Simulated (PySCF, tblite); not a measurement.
# C₄H₇GeNO: infrared bands, NMR shifts, spin-spin couplings and electronic excitations in gas and solvents, part 2 of 3

tblite 0.8.0 and PySCF 2.14.0. Atoms count from 0.

### Step 5. Shielding tensors: PBE0/pcSseg-1

The job: settings as JSON, then the geometry in Å.

```
{"job": {"kind": "nmr", "xc": "PBE0", "basis": "pcSseg-1"}, "charge": 0, "multiplicity": 1}
C      3.129209     1.463253     0.625223
C      2.432494     0.469371     0.556316
Ge     1.370659    -1.101690     0.479331
N     -0.415484    -0.675608     0.763551
C     -1.061280     0.034758    -0.208797
C     -2.503287     0.392911     0.062782
O     -0.478983     0.350467    -1.228936
H      3.740999     2.346384     0.675960
H      1.547139    -1.820904    -0.856872
H      1.730562    -1.998715     1.674920
H     -0.912657    -0.927166     1.609315
H     -2.576440     1.035615     0.953663
H     -3.103295    -0.510641     0.250560
H     -2.907278     0.927314    -0.804269
```

With the program's defaults for keys left out, this is: GIAO PBE0/pcSseg-1 NMR shielding, non-relativistic, gas phase.

What it wrote:

```text
coarse grid: 55744 points
cycle   1  E = -2362.5306799049  dE =  2.372e-01  |g| = 1.229e+00  |ddm| = 3.653e+00
cycle   2  E = -2361.9949662726  dE =  5.357e-01  |g| = 2.009e+00  |ddm| = 2.565e+00
cycle   3  E = -2362.6880200647  dE = -6.931e-01  |g| = 5.033e-01  |ddm| = 2.083e+00
cycle   4  E = -2362.7325448852  dE = -4.452e-02  |g| = 9.896e-02  |ddm| = 3.784e-01
cycle   5  E = -2362.7337511249  dE = -1.206e-03  |g| = 4.084e-02  |ddm| = 8.011e-02
cycle   6  E = -2362.7340803630  dE = -3.292e-04  |g| = 1.060e-02  |ddm| = 3.277e-02
cycle   7  E = -2362.7340960063  dE = -1.564e-05  |g| = 6.186e-03  |ddm| = 1.080e-02
cycle   8  E = -2362.7341054538  dE = -9.447e-06  |g| = 1.172e-03  |ddm| = 4.339e-03
final grid: 117680 points
cycle   9  E = -2362.7341556242  dE =  6.880e-07  |g| = 2.227e-03  |ddm| = 2.728e-03
cycle  10  E = -2362.7341517901  dE =  3.834e-06  |g| = 4.730e-03  |ddm| = 4.441e-03
cycle  11  E = -2362.7341566200  dE = -4.830e-06  |g| = 3.930e-04  |ddm| = 3.128e-03
cycle  12  E = -2362.7341566480  dE = -2.800e-08  |g| = 6.107e-05  |ddm| = 2.713e-04
cycle  13  E = -2362.7341566487  dE = -7.039e-10  |g| = 2.028e-05  |ddm| = 5.133e-05
converged SCF energy = -2362.7341566487

GIAO shielding tensors (ppm)
atom      isotropic    diamagn.    paramagn.     s11        s22        s33       span
  0 C       82.988     261.797    -178.809     -3.179     -0.120    252.262    255.441
  1 C       99.299     268.055    -168.756     -0.559      6.560    291.896    292.455
  2 Ge    1502.409    2752.976   -1250.566   1413.498   1514.708   1579.023    165.525
  3 N      146.506     332.615    -186.109     51.570    147.053    240.895    189.325
  4 C        9.086     248.081    -238.995    -77.078      8.771     95.564    172.642
  5 C      160.881     249.359     -88.478    136.526    152.965    193.152     56.626
  6 O     -127.625     404.843    -532.468   -429.116   -232.559    278.801    707.917
  7 H       29.118      32.745      -3.627     23.931     24.043     39.380     15.449
  8 H       26.039      26.869      -0.830     19.882     21.161     37.073     17.191
  9 H       26.761      26.462       0.299     20.337     22.182     37.766     17.429
 10 H       27.223      34.953      -7.729     20.927     28.356     32.386     11.459
 11 H       29.226      28.912       0.314     25.637     28.446     33.594      7.957
 12 H       29.304      27.980       1.324     25.585     28.467     33.860      8.274
 13 H       29.426      27.909       1.517     25.352     27.837     35.089      9.737
```

Wall time 51 s (1 thread of Arm Neoverse N1, shared host); peak memory 0.92 GiB.

The references, computed at this level on geometries of the same kind, shield at (ppm): 1H TMS 31.27, 13C TMS 184.4, 15N NH3 265.7, 17O H2O 334.6, 73Ge GeMe4 1330. Their shielding less the atom's gives the shift. The references are single molecules in the gas phase, so shifts against H2O, NH3, PH3, H3PO4 or CFCl3 are not on the usual liquid scales and can be off by tens of ppm. Atoms listed in one row are averaged.

| atoms | environment | σ (ppm) | δ (ppm) |
| --- | --- | --- | --- |
| C4 | amide carbonyl carbon | 9.1 | 175.3 |
| C0 | terminal alkyne carbon | 83.0 | 101.4 |
| C1 | alkyne carbon | 99.3 | 85.1 |
| C5 | methyl carbon α to a carbonyl | 160.9 | 23.5 |
| H8, H9 | hydrogen on a germanium bonded to C, N | 26.40 | 4.87 |
| H10 | hydrogen on an amide-type nitrogen | 27.22 | 4.04 |
| H7 | hydrogen on a terminal alkyne carbon | 29.12 | 2.15 |
| H11, H12, H13 | hydrogen on a methyl carbon α to a carbonyl | 29.32 | 1.95 |
| Ge2 | germanium bonded to C, N, 2 H | 1502 | -172 |
| N3 | amide-type nitrogen | 146.5 | 119.2 |
| O6 | amide-type carbonyl oxygen | -127.6 | 462.2 |

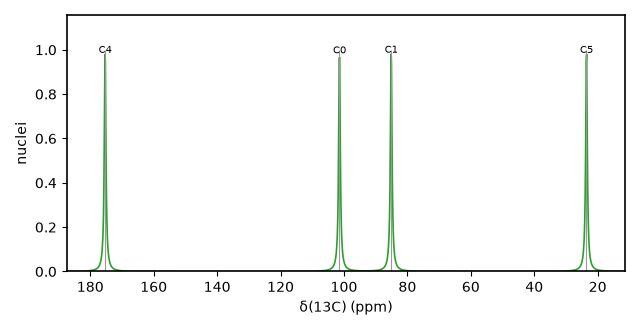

13C lines at the computed shifts, without couplings. Lines are broadened to a width of 0.61 ppm (Lorentzian).

Charges from the same density, by scheme (e):

```
atoms  Mulliken    IAO  Hirshfeld  ESP fit
   C0     -0.30  -0.18      -0.09    -0.36
   C1     -0.16  -0.31      -0.16    -0.09
  Ge2      0.76   0.79       0.41     0.39
   N3     -0.72  -0.58      -0.21    -0.64
   C4      0.39   0.45       0.17     0.76
   C5     -0.26  -0.47      -0.12    -0.61
   O6     -0.43  -0.49      -0.28    -0.53
```

Hirshfeld charges:

C0 -0.09; C1 -0.16; Ge2 0.41; N3 -0.21; C4 0.17; C5 -0.12; O6 -0.28; H7 0.10; H8 -0.05; H9 -0.07; H10 0.13; H11 0.05; H12 0.05; H13 0.06

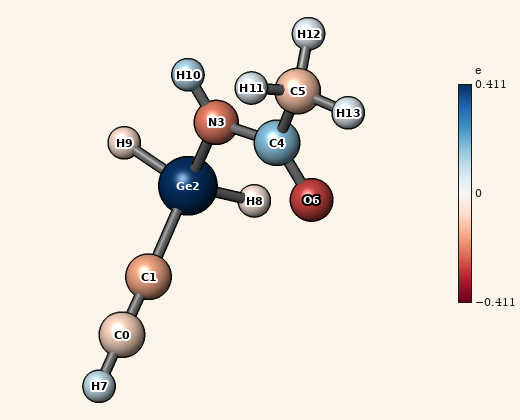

Hirshfeld charges, as colours on the atoms.

Mayer bond orders: C0–C1 2.71, C1–Ge2 0.79, Ge2–N3 0.77, N3–C4 1.10, C4–C5 1.00, C4–O6 1.89.

The fields below are evaluated on a grid from the run's orbitals.

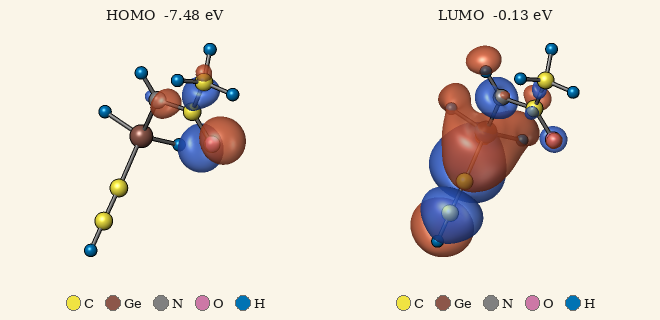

Frontier orbitals at PBE0/pcSseg-1; each surface holds 70 % of the orbital's density, blue and red mark the sign.

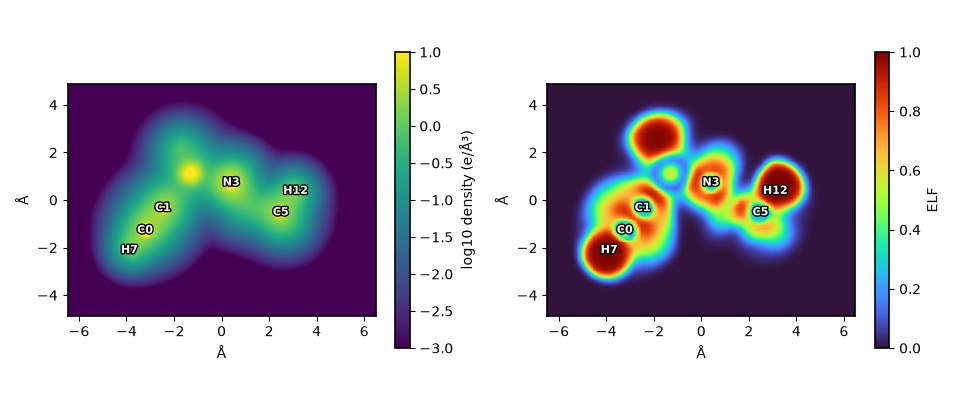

Density (left) and ELF (right) in a plane through or near 6 of the atoms.

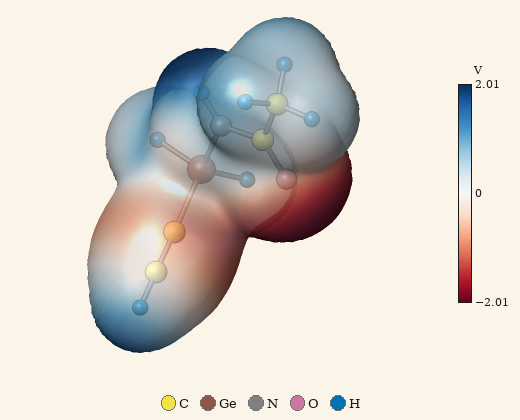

The potential that a unit positive charge feels on the 0.002 e/bohr³ surface, from -2.01 V near O6 to 1.90 V near H10.

### Step 6. J couplings: B3LYP/pcSseg-1+pcJ-1

Settings changed since step 5:

```diff
@@ -1,2 +1,2 @@
-{"job": {"kind": "nmr", "xc": "PBE0", "basis": "pcSseg-1"}, "charge": 0, "multiplicity": 1}
+{"job": {"kind": "j", "xc": "B3LYP", "basis": "pcJ-1"}, "charge": 0, "multiplicity": 1}
 C      3.129209     1.463253     0.625223
```

With the program's defaults for keys left out, this is: B3LYP/pcJ-1 Ge:pcSseg-1 indirect spin-spin coupling, non-relativistic, gas phase.

What it wrote:

```text
coarse grid: 55744 points
cycle   1  E = -2363.1964461626  dE =  2.062e-01  |g| = 1.330e+00  |ddm| = 3.478e+00
cycle   2  E = -2362.4092662718  dE =  7.872e-01  |g| = 2.336e+00  |ddm| = 2.842e+00
cycle   3  E = -2363.3579209160  dE = -9.487e-01  |g| = 6.325e-01  |ddm| = 2.439e+00
cycle   4  E = -2363.4275652162  dE = -6.964e-02  |g| = 1.275e-01  |ddm| = 4.587e-01
cycle   5  E = -2363.4293842738  dE = -1.819e-03  |g| = 6.784e-02  |ddm| = 1.128e-01
cycle   6  E = -2363.4302504109  dE = -8.661e-04  |g| = 1.637e-02  |ddm| = 5.068e-02
cycle   7  E = -2363.4302835818  dE = -3.317e-05  |g| = 1.093e-02  |ddm| = 1.693e-02
cycle   8  E = -2363.4303128564  dE = -2.927e-05  |g| = 1.677e-03  |ddm| = 6.987e-03
cycle   9  E = -2363.4303133916  dE = -5.352e-07  |g| = 4.911e-04  |ddm| = 1.515e-03
final grid: 117680 points
cycle  10  E = -2363.4303417328  dE = -3.748e-09  |g| = 7.262e-04  |ddm| = 2.873e-03
cycle  11  E = -2363.4303414686  dE =  2.643e-07  |g| = 1.350e-03  |ddm| = 1.531e-03
cycle  12  E = -2363.4303418334  dE = -3.648e-07  |g| = 2.498e-04  |ddm| = 1.015e-03
cycle  13  E = -2363.4303418470  dE = -1.358e-08  |g| = 2.478e-05  |ddm| = 1.678e-04
cycle  14  E = -2363.4303418471  dE = -9.959e-11  |g| = 1.135e-05  |ddm| = 2.102e-05
converged SCF energy = -2363.4303418471

Indirect spin-spin couplings (Hz)
  i      j    bonds     total        FC       PSO       DSO        SD
  0 C    1 C    1    164.720   157.048     7.519     0.154         -
  0 C    3 N    3     -0.736    -0.810     0.049     0.028    -0.003
  0 C    6 O    5     -0.228    -0.105    -0.127     0.004         -
  0 C    7 H    1    263.780   264.630    -1.265     0.416         -
  0 C    8 H    3      5.955     5.989     0.423    -0.457         -
  0 C    9 H    3      4.772     4.787     0.406    -0.422         -
  1 C    3 N    2     -1.384    -1.440     0.046     0.022    -0.012
  1 C    4 C    3     -0.215    -0.193    -0.018    -0.004         -
  1 C    5 C    4      0.208     0.216     0.032    -0.039         -
  1 C    6 O    4     -0.398    -0.432     0.058    -0.024         -
  1 C    7 H    2     45.922    41.268     5.634    -0.980         -
  1 C    8 H    2     20.484    21.061    -0.001    -0.577         -
  1 C    9 H    2     14.889    15.402    -0.006    -0.506         -
  1 C   10 H    3      0.632     0.848     0.213    -0.429         -
  1 C   11 H    5      0.416     0.426     0.041    -0.051         -
  1 C   12 H    5      0.151     0.225     0.167    -0.241         -
  3 N    4 C    1    -10.443   -13.817     3.564    -0.169    -0.020
  3 N    5 C    2     -9.576    -9.801     0.220    -0.016     0.022
  3 N    6 O    2      1.411     2.744    -2.185    -0.000     0.852
  3 N    7 H    4      0.404     0.366    -0.053     0.101    -0.009
  3 N    8 H    2     -3.893    -4.136    -0.018     0.245     0.017
  3 N    9 H    2     -9.479    -9.658     0.020     0.144     0.016
  3 N   10 H    1    -86.706   -83.310    -2.437    -0.601    -0.359
  3 N   11 H    3      0.300     0.318     0.023    -0.060     0.020
  3 N   12 H    3      0.321     0.339     0.026    -0.067     0.023
  3 N   13 H    3     -2.902    -2.867    -0.162     0.141    -0.015
  4 C    5 C    1     52.674    53.792    -1.414     0.296         -
  4 C    6 O    1     28.487    14.363    14.253    -0.129         -
  4 C    8 H    3     -0.433    -0.200    -0.131    -0.102         -
  4 C    9 H    3      4.206     4.667     0.241    -0.702         -
  4 C   10 H    2      2.785     3.882    -0.886    -0.211         -
  4 C   11 H    2     -5.164    -5.251    -0.060     0.148         -
  4 C   12 H    2     -4.809    -4.870    -0.073     0.134         -
  4 C   13 H    2     -6.088    -5.867    -0.335     0.114         -
  5 C    6 O    2     -3.470    -4.497     0.997     0.030         -
  5 C    8 H    4      0.543     0.622     0.192    -0.271         -
  5 C   10 H    3      0.356     0.280    -0.094     0.170         -
  5 C   11 H    1    130.669   128.723     1.262     0.683         -
  5 C   12 H    1    130.547   128.594     1.270     0.682         -
  5 C   13 H    1    144.045   142.462     0.910     0.673         -
  6 O    8 H    4     -1.534    -1.527     0.145    -0.153         -
  6 O    9 H    4     -1.228    -1.619    -0.060     0.451         -
  6 O   10 H    3     -1.816    -3.010     0.788     0.406         -
  6 O   11 H    3     -1.601    -1.775    -0.047     0.222         -
  6 O   12 H    3     -1.773    -1.978    -0.029     0.234         -
  6 O   13 H    3     -1.050    -1.420     0.393    -0.023         -
  7 H    8 H    4     -1.548    -1.031     0.924    -1.441         -
  7 H    9 H    4     -2.013    -1.558     0.917    -1.373         -
  7 H   10 H    5     -0.257     0.021     0.823    -1.102         -
  8 H    9 H    2     22.465    26.086     1.085    -4.706         -
  8 H   10 H    3      2.098     3.900     1.702    -3.504         -
  8 H   11 H    5     -0.334     0.182     0.916    -1.432         -
  9 H   10 H    3      0.252     0.087    -0.230     0.396         -
  9 H   11 H    5     -0.423     0.037     0.543    -1.003         -
  9 H   12 H    5     -0.374     0.030     0.479    -0.884         -
 10 H   13 H    4      0.846     0.733     1.718    -1.605         -
 11 H   12 H    2    -17.889   -18.147     2.593    -2.335         -
 11 H   13 H    2    -14.120   -14.308     2.687    -2.500         -
 12 H   13 H    2    -13.556   -13.742     2.709    -2.523         -
```

Run time: 2.1 min. Hardware: 1 thread of Arm Neoverse N1, shared host; peak memory 1.1 GiB.

Couplings of 1 Hz or more, nine at most for each number of bonds, with means over like pairs (isotopes 13C, 1H, 15N, 17O):

| pair | bonds | J (Hz) | Fermi contact (Hz) | dihedral (°) |
| --- | --- | --- | --- | --- |
| C0–H7 | 1 | 263.8 | 264.6 | – |
| C0–C1 | 1 | 164.7 | 157.0 | – |
| C5–H11 | 1 | 135.1 | 133.3 | – |
| N3–H10 | 1 | -86.7 | -83.3 | – |
| C4–C5 | 1 | 52.7 | 53.8 | – |
| C4–O6 | 1 | 28.5 | 14.4 | – |
| N3–C4 | 1 | -10.4 | -13.8 | – |
| C1–H7 | 2 | 45.9 | 41.3 | – |
| H8–H9 | 2 | 22.5 | 26.1 | – |
| C1–H8 | 2 | 17.7 | 18.2 | – |
| H11–H12 | 2 | -15.2 | -15.4 | – |
| N3–C5 | 2 | -9.6 | -9.8 | – |
| N3–H8 | 2 | -6.7 | -6.9 | – |
| C4–H11 | 2 | -5.4 | -5.3 | – |
| C5–O6 | 2 | -3.5 | -4.5 | – |
| C4–H10 | 2 | 2.8 | 3.9 | – |
| C0–H8 | 3 | 5.4 | 5.4 | – |
| C4–H8 | 3 | 1.9 | 2.2 | – |
| O6–H10 | 3 | -1.8 | -3.0 | 180 |
| O6–H11 | 3 | -1.5 | -1.7 | – |
| H8–H10 | 3 | 1.2 | 2.0 | – |
| H7–H8 | 4 | -1.8 | -1.3 | – |
| O6–H8 | 4 | -1.4 | -1.6 | – |

The spin-dipole term was solved for some atoms only; pairs without it lack that part.

The response was solved for the nuclei of C, H, N alone, so couplings that need other nuclei can be missing.

Quadrupole couplings from the field gradients of the same density:

```
atom  isotope  eQq/h (MHz)     η
 Ge2     73Ge        -46.7  0.91
  O6      17O        9.547  0.04
  N3      14N       -4.014  0.25
```

Shifts (PBE0/pcSseg-1, unscaled) and these couplings together give the proton spectrum at 600 MHz below.

1H NMR δ 4.87 (d, J = 1.8 Hz, 2H), 4.04 (br s, 1H), 2.15 (t, J = 1.8 Hz, 1H), 1.95 (s, 3H). The letters are first-order; like nuclei with unlike couplings give more lines.

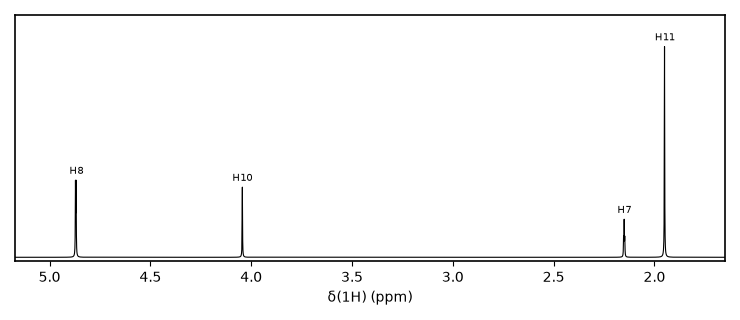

Simulated proton spectrum at 600 MHz, by exact diagonalisation of each spin system; lines 1.2 Hz wide, exchangeable protons uncoupled.

(Continued in part 3 of 3.)
